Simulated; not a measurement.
# CH5FOSi: what the fields show

Input

```
crystal:
  periodic: [false, false, false]
  atoms:
    - { symbol: Si, position_ang: [-1.360763, -0.249666, 0.568923] }
    - { symbol: F, position_ang: [-0.863648, 1.321478, 0.780481] }
    - { symbol: O, position_ang: [0.074354, -0.677099, -0.309774] }
    - { symbol: C, position_ang: [1.392816, 0.098658, -0.640438] }
    - { symbol: H, position_ang: [1.109734, 1.059029, -0.203812] }
    - { symbol: H, position_ang: [-1.471986, -0.916637, 1.886897] }
    - { symbol: H, position_ang: [-2.596658, -0.332401, -0.238836] }
    - { symbol: H, position_ang: [2.207977, -0.409357, -0.115947] }
    - { symbol: H, position_ang: [1.508273, 0.105996, -1.727595] }
basis:
  gaussian: { orbitals: def2-SVP }
hamiltonian:
  xc: r2scanh
  dispersion: d4
relax:
  f_tol: 0.03
  max_steps: 50
output:
  orbitals: {}
```

Command:

```sh
dft run input.yaml --threads 2 --pin off --max-ram 3072MiB --backend cpu --events-out ev --progress --plain --runs-dir out
```

The fields are those of the relaxed geometry.

Theory: RKS r2SCANh-D4/def2-SVP.

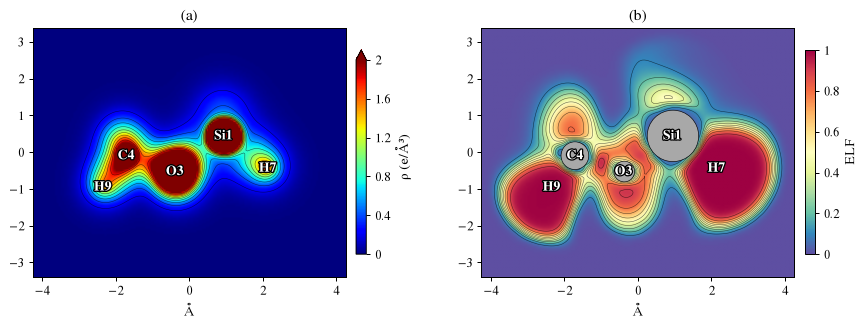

Figure 1. (a) electron density; (b) ELF on the plane of atoms Si1, O3 and C4. Grey discs cover the atomic cores in the ELF map.

**What does the map show?**

- Atoms in the plane: Si, O, C and H.
- C–O (1.41 Å): the density is about 2 e/Å³ at the midpoint, with its minimum of 1.7 e/Å³ about 0.5 Å from C; the ELF peaks at about 0.95 between the atoms, as expected for a shared but strongly polarised pair.
- Si–O (1.64 Å): the density is about 1.1 e/Å³ at the midpoint; the ELF peaks at about 0.90 between the atoms; a polar covalent bond.
- C–H (1.10 Å): ρ is about 2 e/Å³ halfway; the ELF climbs to about 1 towards the hydrogen, as it does in any bond to H (a covalent bond by its length).
- Si–H (1.48 Å): ρ at the midpoint is about 0.81 e/Å³; the ELF climbs to about 1 towards the hydrogen.
- The ELF also peaks beside O3, away from the bonds: lone-pair regions.

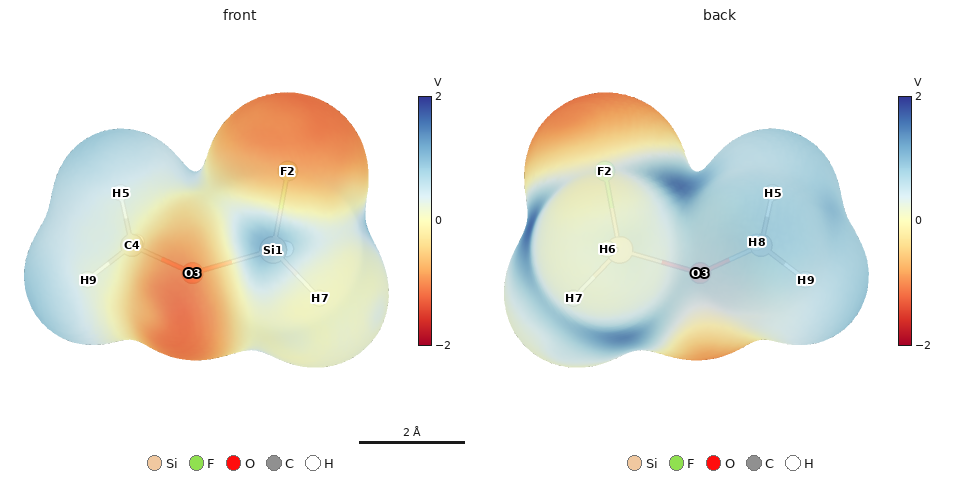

Figure 2. The molecular electrostatic potential painted on the density surface at 0.002 e/bohr³, seen from the front and from behind; the colour scale runs from red (negative) to blue (positive).

**Where is the surface potential most negative and most positive?**

The most negative region (about −1.2 V) lies over O3, the most positive (about +1.6 V) over Si1. O3 is a likely acceptor of a hydrogen bond.

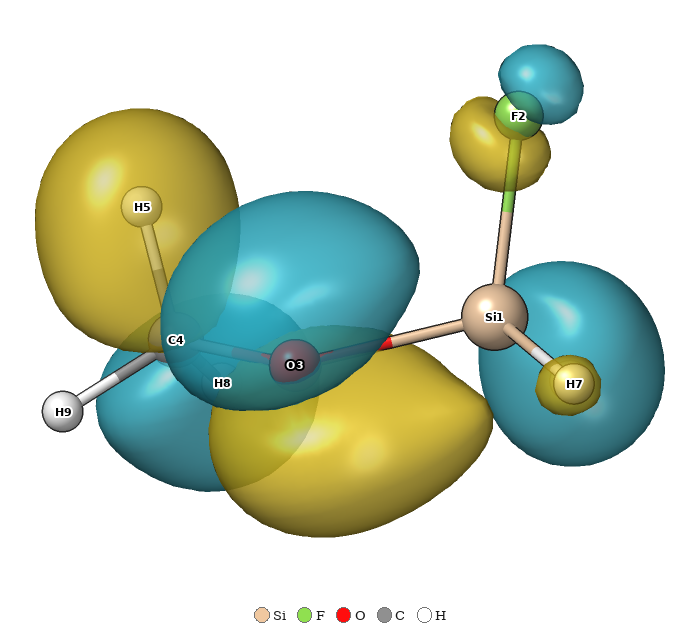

Figure 3. The HOMO at ±0.1 Å⁻³ᐟ² (yellow and cyan are the two phases), seen at a tilt.

**Where does this orbital lie, and at what energy?**

By Hirshfeld shares it lies mainly on O3 (about 55 %), C4 (about 15 %), H5 (about 5 %) and H8 (about 5 %). Its energy is −7.97 eV.

The r2SCANh-D4/def2-SVP relaxation behind this (9 atoms in its input) took 45 s of wall time on 2 threads of AMD EPYC 7B13 (Zen 3), with a peak memory of 0.2 GiB. The host was shared, so the time is rough. The program was a development build.
